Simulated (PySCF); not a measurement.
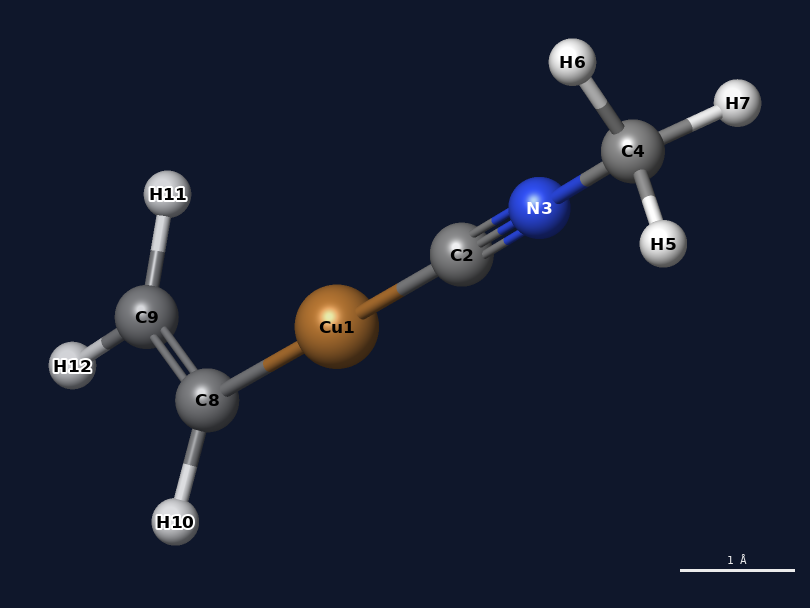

Charge 0, singlet. Computed geometry: PBE0-D3(BJ)/def2-SVP optimisation. No frequency run is at hand to confirm it as a minimum.

Describe the coordination of atom 9.

Answer. C9 has 3 neighbours (C8 at 1.34, H11 at 1.10, H12 at 1.10 Å); the arrangement is trigonal planar.

How are the neighbours of atom 8 arranged?

Answer. C8 has 3 neighbours (Cu1 at 1.91, C9 at 1.34, H10 at 1.10 Å); the arrangement is trigonal planar.

Describe the coordination of atom 3.

Answer. N3 has 2 neighbours (C2 at 1.17, C4 at 1.41 Å); the arrangement is linear.

What is the geometry at Cu1?

Answer. Cu1 has 2 neighbours (C2 at 1.85, C8 at 1.91 Å); the arrangement is linear.

Time and hardware: the PBE0-D3(BJ)/def2-SVP geometry optimisation behind this took 2 min of wall time on one thread of Intel Xeon at 2.7 GHz. Shared host.
